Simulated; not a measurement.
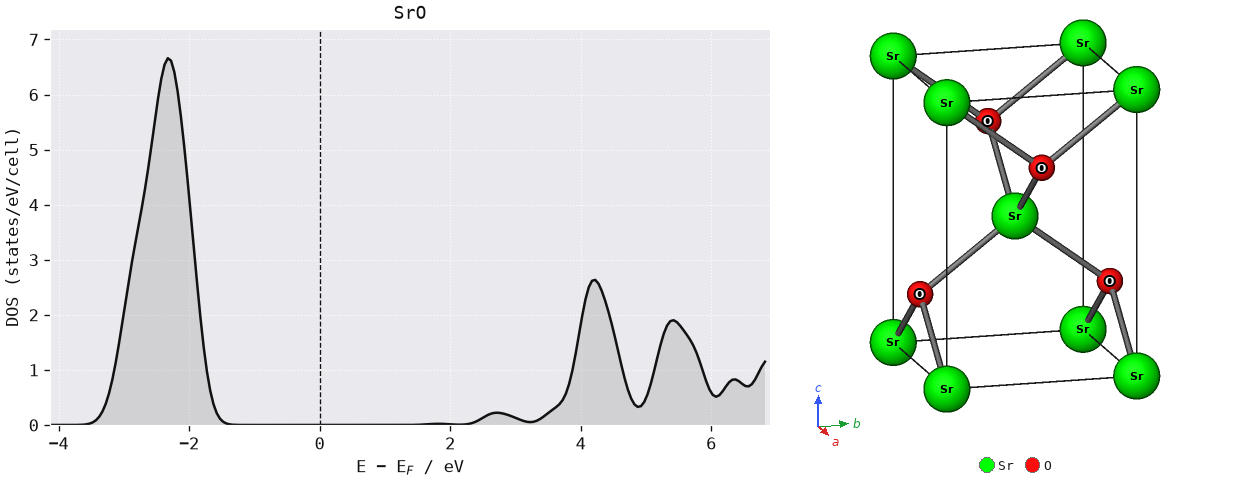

Density of states, beside the structure. Energies are counted from the Fermi level, put mid-gap where there is a gap. The curve is built from the levels of the k mesh with Gaussians 0.4 eV wide, which also blur the band edges.

System: SrO, space group I-4m2, 2 atoms in the cell, zincblende type, uniaxial (x) strain +5.9%.

```cif
data_structure
_symmetry_space_group_name_H-M 'I-4m2'
_symmetry_Int_Tables_number 119
_cell_length_a 3.9489
_cell_length_b 3.9489
_cell_length_c 5.9157
_cell_angle_alpha 90.000
_cell_angle_beta 90.000
_cell_angle_gamma 90.000
_cell_volume 92.25
loop_
_atom_site_label
_atom_site_type_symbol
_atom_site_symmetry_multiplicity
_atom_site_Wyckoff_symbol
_atom_site_fract_x
_atom_site_fract_y
_atom_site_fract_z
_atom_site_occupancy
Sr1 Sr 2 a 0.00000 0.00000 0.00000 1
O1 O 2 d 0.50000 0.00000 0.25000 1
```

Computed with an electronic-structure code: DFT, HSE06, plane waves, PAW, no spin polarisation, 6×6×6 k mesh.

Q: Is there a gap at the Fermi level, and how wide?

A: There is a gap; over the k points computed it is 3.65 eV (indirect; the smallest direct gap is 4.41 eV).

Q: How wide is the upper valence band?

A: The upper group of valence states starts about 1.4 eV under the valence-band top (which lies at −1.8 eV on this axis), with a gap beneath it; it holds about 6 electrons a cell.

Q: Where is the tallest peak of the filled states in the window?

A: Within the window shown, the tallest peak of the filled states lies 0.5 eV under the valence-band top, at about 6.7 states per eV and cell.

The HSE06 single point behind this (2 atoms in its input) took 26 s of wall time on 4 threads (processor not recorded). The program was a development build.
